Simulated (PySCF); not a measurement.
**C$_{6}$H$_{10}$FPS: excited-state calculation**

C$_{6}$H$_{10}$FPS, computed with TDDFT CAM-B3LYP/def2-SVPD, vertical, gas phase, core orbitals frozen in the response (PySCF 2.14.0).

The geometry comes from this level: PBE0-D3(BJ)/def2-SVP. It belongs to a series of runs on one base structure; here: H replaced by F.

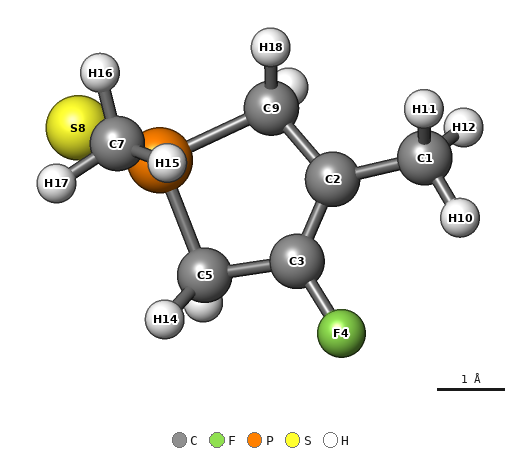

**Figure 1.** The structure as given in the input (ball-and-stick view, seen at a tilt; atoms are numbered from 1 in the order of the input).

**Input**
```
{"job": {"kind": "uv", "xc": "CAM-B3LYP", "basis": "def2-SVPD", "ip": true}, "charge": 0, "multiplicity": 1}
C     -2.552239    -0.494479    -0.193634
C     -1.153426     0.014743    -0.257891
C     -0.738409     1.181292     0.259339
F     -1.552101     2.011305     0.913604
C      0.681745     1.606290     0.099811
P      1.507043     0.041271    -0.446401
C      1.914058    -0.795699     1.117957
S      2.962110     0.156079    -1.726006
C     -0.076152    -0.751711    -0.976570
H     -3.203658     0.197592     0.356110
H     -2.591433    -1.479350     0.301422
H     -2.965365    -0.631152    -1.206857
H      0.814872     2.365583    -0.688930
H      1.119407     2.002123     1.029589
H      1.041012    -0.826475     1.786732
H      2.251119    -1.815832     0.885943
H      2.742337    -0.255827     1.597815
H     -0.071581    -1.826774    -0.730320
H     -0.151291    -0.667574    -2.074186
```

The first line tells a small driver script what to run in PySCF; the rest is the geometry in Å.

Hardware: 1 CPU thread, shared host.

Launch command:
```bash
OMP_NUM_THREADS=1 python <driver script> task.json out
```

**Log**
```
coarse grid: 17056 points
cycle   1  E = -1073.2406201961  dE =  1.494e+00  |g| = 5.982e-01  |ddm| = 7.996e+00
cycle   2  E = -1073.2253523636  dE =  1.527e-02  |g| = 6.968e-01  |ddm| = 2.324e+00
cycle   3  E = -1073.3340315942  dE = -1.087e-01  |g| = 8.073e-02  |ddm| = 1.296e+00
cycle   4  E = -1073.3354425206  dE = -1.411e-03  |g| = 2.988e-02  |ddm| = 2.628e-01
cycle   5  E = -1073.3356633540  dE = -2.208e-04  |g| = 5.963e-03  |ddm| = 7.395e-02
cycle   6  E = -1073.3356711095  dE = -7.756e-06  |g| = 2.267e-03  |ddm| = 2.002e-02
final grid: 156248 points
cycle   7  E = -1073.4698101971  dE = -3.755e-05  |g| = 5.357e-03  |ddm| = 1.201e-01
cycle   8  E = -1073.4698072479  dE =  2.949e-06  |g| = 6.777e-03  |ddm| = 2.116e-02
cycle   9  E = -1073.4698161525  dE = -8.905e-06  |g| = 5.511e-04  |ddm| = 9.120e-03
cycle  10  E = -1073.4698162161  dE = -6.358e-08  |g| = 1.741e-04  |ddm| = 1.571e-03
cycle  11  E = -1073.4698162245  dE = -8.488e-09  |g| = 4.559e-05  |ddm| = 5.742e-04
cycle  12  E = -1073.4698162250  dE = -4.834e-10  |g| = 1.245e-05  |ddm| = 1.070e-04
```

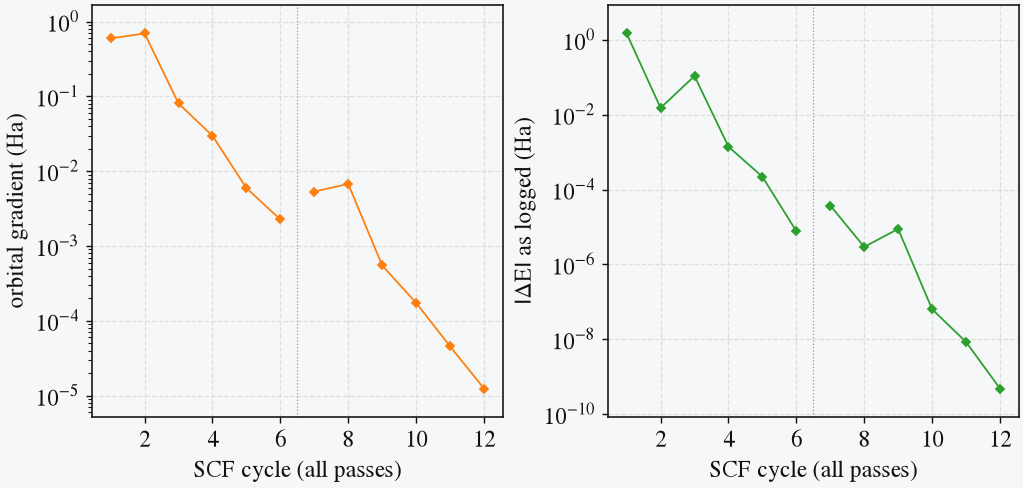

**Figure 2.** Convergence of the self-consistent field: orbital gradient and size of the energy change against the SCF cycle. The dotted line marks the change from a coarse to the final integration grid. The first 6 cycles use a coarse grid, the final grid takes over at cycle 7, and the field converges after 12 cycles in all.

```
converged SCF energy = -1073.4698162250

Static polarisability (au): isotropic 115.401, principal 98.621 110.408 137.172

Singlet excitations
state   eV       nm        f      main configurations
  1   5.9863    207.1   0.00727   H->L+1 0.46, H->L+6 0.13, H->L+4 0.09
  2   6.0871    203.7   0.01810   H-1->L+4 0.23, H-1->L+1 0.16, H-1->L 0.14
  3   6.1287    202.3   0.04973   H->L+4 0.18, H-1->L+4 0.18, H->L 0.12
  4   6.1925    200.2   0.03873   H-1->L+1 0.49, H->L+1 0.09
  5   6.3192    196.2   0.02139   H->L 0.37, H->L+4 0.30, H->L+2 0.12
  6   6.3413    195.5   0.02876   H-1->L 0.40, H-1->L+4 0.24, H-1->L+2 0.17
  7   6.5021    190.7   0.00923   H-1->L+7 0.19, H-1->L+2 0.17, H-1->L+6 0.09
  8   6.5148    190.3   0.00100   H-2->L 0.80
  9   6.7020    185.0   0.04261   H->L+6 0.13, H-1->L+7 0.13, H->L+2 0.09
 10   6.8238    181.7   0.20212   H-2->L+1 0.82

Triplet excitations (Tamm-Dancoff, eV): 4.2152 5.5429 5.5625 5.7034
Vertical ionisation energy (delta-SCF) = 8.5276 eV
```

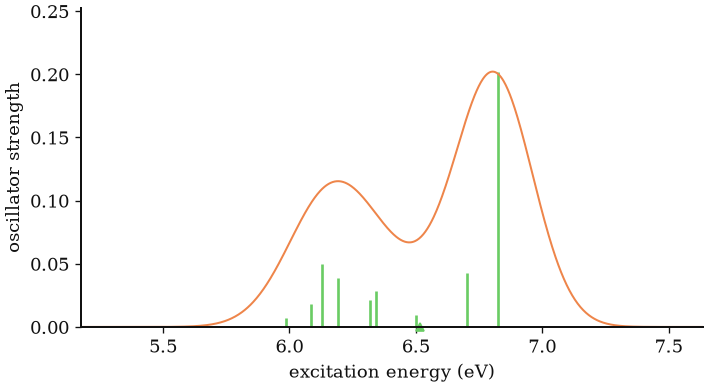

**Figure 3.** Computed excitations as sticks (degenerate states added up, dark ones marked on the axis), with a Gaussian envelope of 0.35 eV full width at half maximum, scaled to the tallest. Of the 10 states the lowest lies at 5.99 eV (f = 0.007); the strongest line is at 6.82 eV, or 182 nm (f = 0.202).

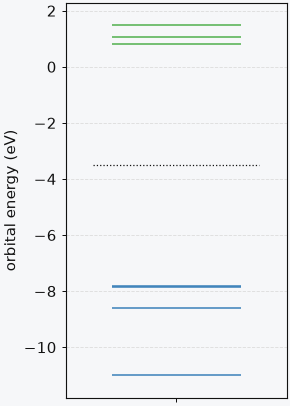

**Figure 4.** Orbital energies near the frontier; the dotted line parts filled from empty levels, and levels within 0.02 eV of each other stand side by side. Highest filled −7.81 eV, lowest empty 0.82 eV, 8.63 eV apart.

**Key numbers**

- outcome: converged
- total energy: −1073.469816 hartree
- HOMO: −7.81 eV
- LUMO: 0.82 eV
- dipole moment: 4.11 D
- mean polarisability: 115.40 a.u.
- vertical ionisation energy: 8.53 eV
- lowest singlet excitation: 5.99 eV
- wall time: 10 min
- peak memory: 1.3 GiB

Hardware used: one thread of Arm Neoverse V2. The machine was shared with other jobs.
